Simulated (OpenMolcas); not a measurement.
**GaF (SMILES [F][Ga]): a chain of runs**

We compute the energy (singlet GaF, HF/ANO-RCC-MB), then the excited states (singlet GaF, CASSCF(6,6)/ANO-RCC-VQZP), then the excited states (singlet GaF, CASPT2(6,6)/ANO-RCC-VQZP), then a single-point energy (triplet GaF, CASPT2(6,6)/ANO-RCC-VQZP) of FGa. 

Program for the calculation: OpenMolcas 26.06.

## 1. The system as given

The species is GaF (2 atoms), meant as a singlet with charge 0. SMILES: `[F][Ga]`. The coordinates come from a PBE0-D4/def2-TZVP relaxation.

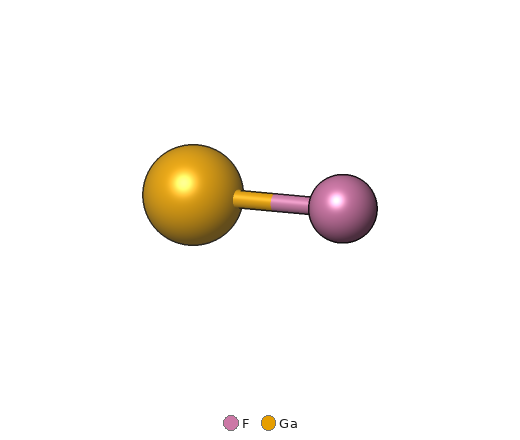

Viewed from a chosen angle; fluorine pink, gallium amber.

## 2. A single-point energy at HF/ANO-RCC-MB (DKH2) (run 1)

step1.inp

```
* FGa Hartree-Fock

&GATEWAY
  Coord
  2
  angstrom
  F        0.000000       0.000000       0.006300
  Ga       0.000000       0.000000       1.792850
  Basis=ANO-RCC-MB
  Group=NoSym

&SEWARD

&SCF
  PrOrbitals=1 1
```

Started as:

```
export MOLCAS_MEM=1860
pymolcas step1.inp > step1.log
```

Log, cut to the lines that bear on the results:

```text
--- Start Module: gateway ---
[...]
--- Stop Module: gateway /rc=_RC_ALL_IS_WELL_ ---
--- Start Module: seward ---
[...]
      Basis functions           23
--- Stop Module: seward /rc=_RC_ALL_IS_WELL_ ---
[...]
--- Start Module: scf ---
[...]
       Convergence after   9 Iterations
[...]
::    Total SCF energy                              -2041.7053932943
[...]
      Total spin, S                                     0.0000000000
[...]
      Total electronic charge=   40.000000
      Total            charge=   -0.000000
[...]
      Dipole Moment (debye):
      Origin of the operator (angstrom)=    0.0000    0.0000    1.4068
                   X= -3.1804E-11               Y=  4.3497E-12               Z=  1.8405E+00           Total=  1.8405E+00
      Quadrupole Moment (debye*angstrom):
[...]
--- Stop Module: scf /rc=_RC_ALL_IS_WELL_ ---
[...]
```

Run time: 2.6 s. Hardware: 1 thread of Arm Neoverse V1, shared host; peak memory 0.38 GiB.

## 3. The vertical excitations at CASSCF(6,6)/ANO-RCC-VQZP (DKH2, RICD fitting, 3 states averaged) (run 2)

step2.inp

```
&GATEWAY
 COORD
 2
 angstrom
 F        0.000000       0.000000       0.006300
 Ga       0.000000       0.000000       1.792850
 BASIS
 ANO-RCC-MB
 GROUP
 NoSym

&SEWARD

&RASSCF
 FILEORB
 $CurrDir/step1.ScfOrb
 ALTER
 2
 1 11 18
 1 17 19
 SPIN
 1
 NACTEL
 6 0 0
 INACTIVE
 17
 RAS2
 6
 CIROOT
 3 3 1
 ORBLISTING
 Nothing
>>> COPY $Project.RunFile RUNFIL1
>>> COPY $Project.RasOrb INPORB

&GATEWAY
 COORD
 2
 angstrom
 F        0.000000       0.000000       0.006300
 Ga       0.000000       0.000000       1.792850
 BASIS
 ANO-RCC-VQZP
 GROUP
 NoSym
 RICD

&SEWARD
>>> COPY $Project.RunFile RUNFIL2

&EXPBAS

&RASSCF
 FILEORB
 $Project.ExpOrb
 SPIN
 1
 NACTEL
 6 0 0
 INACTIVE
 17
 RAS2
 6
 CIROOT
 3 3 1
 ORBLISTING
 Nothing
 ORBAPPEAR
 Compact
```

Started as:

```
export MOLCAS_MEM=1860
pymolcas step2.inp > step2.log
```

Log, cut to the lines that bear on the results:

```text
--- Start Module: gateway ---
[...]
      Basis functions           23
[...]
      Number of active orbitals                  6
[...]
      Spin quantum number                      0.0
[...]
      Active orbitals                            6
[...]
      Number of CSFs                           175
[...]
      Number of root(s) required                 3
[...]
      Convergence after  9 iterations
[...]
      Natural orbitals and occupation numbers for root  1
      sym 1:   1.999886   1.985252   1.931982   0.029873   0.029873   0.023134
      Natural orbitals and occupation numbers for root  2
      sym 1:   1.998339   1.937493   0.997028   1.000000   0.020332   0.046808
      Natural orbitals and occupation numbers for root  3
      sym 1:   1.998339   1.937493   0.997028   0.020332   1.000000   0.046808
      ************************************************************************************************************************
      *                                                    Final results                                                     *
[...]
::    RASSCF root number  1 Total energy:  -2041.72428263
::    RASSCF root number  2 Total energy:  -2041.55034110
::    RASSCF root number  3 Total energy:  -2041.55034110
[...]
      Basis functions          123
[...]
      Convergence after 25 iterations
[...]
      Natural orbitals and occupation numbers for root  1
      sym 1:   1.999865   1.982486   1.953516   0.022022   0.022022   0.020089
      Natural orbitals and occupation numbers for root  2
      sym 1:   1.999128   1.961277   0.999817   0.005990   1.000000   0.033788
      Natural orbitals and occupation numbers for root  3
      sym 1:   1.999128   1.961277   0.999817   1.000000   0.005990   0.033788
      ************************************************************************************************************************
      *                                                    Final results                                                     *
[...]
::    RASSCF root number  1 Total energy:  -2041.80553785
::    RASSCF root number  2 Total energy:  -2041.59927536
::    RASSCF root number  3 Total energy:  -2041.59927536
[...]
      Dipole Moment (debye):
      Origin of the operator (angstrom)=    0.0000    0.0000    1.4068
                   X= -7.0981E-07               Y= -1.4545E-06               Z=  1.5421E+00           Total=  1.5421E+00
      Quadrupole Moment (debye*angstrom):
[...]
```

Wall time 40 s (1 thread of Arm Neoverse V1, shared host); peak memory 0.38 GiB.

The roots found:

```
excited state  energy (eV)
            1        5.613
            2        5.613
```

Run 3 isn't shown in full; the table further down has it.

## 4. The triplet: the energy at CASPT2(6,6)/ANO-RCC-VQZP (DKH2, RICD fitting, ipea shift 0.25 Eh, pt2 variant SS) (run 4)

step4.inp

```
&GATEWAY
 COORD
 2
 angstrom
 F        0.000000       0.000000       0.006300
 Ga       0.000000       0.000000       1.792850
 BASIS=ANO-RCC-VQZP
 GROUP=NoSym
 RICD

&SEWARD

&RASSCF
 FILEORB=$CurrDir/step2.RasOrb
 SPIN=3
 NACTEL=6 0 0
 INACTIVE=17
 RAS2=6
 ORBLISTING=Nothing
 ORBAPPEAR=Compact

&CASPT2
 IMAGINARY=0.2

&RASSI
 NROFJOBIPHS=1 all
 IPHNAMES
 JOBMIX
 EJOB
```

Started as:

```
export MOLCAS_MEM=1860
pymolcas step4.inp > step4.log
```

Log, cut to the lines that bear on the results:

```text
--- Start Module: gateway ---
[...]
--- Stop Module: gateway /rc=_RC_ALL_IS_WELL_ ---
[...]
      Basis functions          123
[...]
      Number of active orbitals                  6
[...]
      Spin quantum number                      1.0
[...]
      Active orbitals                            6
[...]
      Number of CSFs                           189
[...]
      Number of root(s) required                 1
[...]
      Convergence after 46 iterations
[...]
      printout of CI-coefficients larger than  0.05 for root  1
      energy=   -2041.729742
      conf/sym  111111     Coeff  Weight
             1  22uu00  -0.98897 0.97806
            80  20uu02   0.06988 0.00488
            92  02uu20   0.06719 0.00452
      Natural orbitals and occupation numbers for root  1
      sym 1:   1.980936   1.976711   1.001997   1.000000   0.018914   0.021442
      ************************************************************************************************************************
      *                                                    Final results                                                     *
[...]
::    RASSCF root number  1 Total energy:  -2041.72974161
[...]
      Total electronic charge=   40.000000
      Total            charge=   -0.000000
[...]
      Dipole Moment (debye):
      Origin of the operator (angstrom)=    0.0000    0.0000    1.4068
                   X=  1.0171E-04               Y= -4.1682E-06               Z=  2.5091E+00           Total=  2.5091E+00
      Quadrupole Moment (debye*angstrom):
[...]
--- Start Module: caspt2 ---
[...]
      E2 (Variational):          -0.1834833829
      Total energy:           -2041.9132249921
[...]
      Reference weight:           0.96542
[...]
::    CASPT2 Root  1     Total energy:  -2041.91322499
[...]
--- Stop Module: caspt2 /rc=_RC_ALL_IS_WELL_ ---
[...]
--- Start Module: rassi ---
[...]
 ###    WARNING: EJOB used when HEFF is available, possible                  ###
 ###    extra interaction between states is ignored!                         ###
 ###############################################################################
[...]
::    RASSI State    1     Total energy:   -2041.91322499212424
[...]
  SPIN-FREE ENERGIES:
  (Shifted by EMIN (a.u.) =      -2041.9132249921)
 SF State       Relative EMIN(au)   Rel lowest level(eV)    D:o, cm**(-1)      Abs_M
     1             0.0000000000        0.0000000000              0.0000         0.0
[...]
--- Stop Module: rassi /rc=_RC_ALL_IS_WELL_ ---
[...]
```

Wall time 55 s (1 thread of Arm Neoverse V1, shared host); peak memory 0.27 GiB.

## 5. The series

```
run                                                                                                 level  integral approximation     task  partner   energy (Eh)  dipole moment (D) of the reference  wall time
  1                                                                                  HF/ANO-RCC-MB (DKH2)                    none   energy     base  -2041.705393                                1.84      2.6 s
  2                                      CASSCF(6,6)/ANO-RCC-VQZP (DKH2, RICD fitting, 3 states averaged)                    RICD  excited     base  -2041.805538                                1.76       40 s
  3  CASPT2(6,6)/ANO-RCC-VQZP (DKH2, RICD fitting, ipea shift 0.25 Eh, pt2 variant MS, 3 states averaged)                    RICD  excited     base  -2042.116328                                1.76       30 s
  4                     CASPT2(6,6)/ANO-RCC-VQZP (DKH2, RICD fitting, ipea shift 0.25 Eh, pt2 variant SS)                    RICD   energy  triplet             –                                   –       55 s
```

## 6. What came out

| quantity | value |
| --- | --- |
| run 3, CASPT2(6,6)/ANO-RCC-VQZP: energy of the lowest of 3 roots | -2042.11633 Eh |
| run 3, CASPT2(6,6)/ANO-RCC-VQZP: dipole moment (CASSCF density) | 1.76 D |
| run 3, CASPT2(6,6)/ANO-RCC-VQZP: lowest excitation energy within this active space | 5.70 eV |

In words: In run 1 the basis is minimal, so the values are rough. All runs together took 2.1 min, the longest 55 s. 1 of the 4 runs ended normally but are set aside, since settings or state are in doubt.
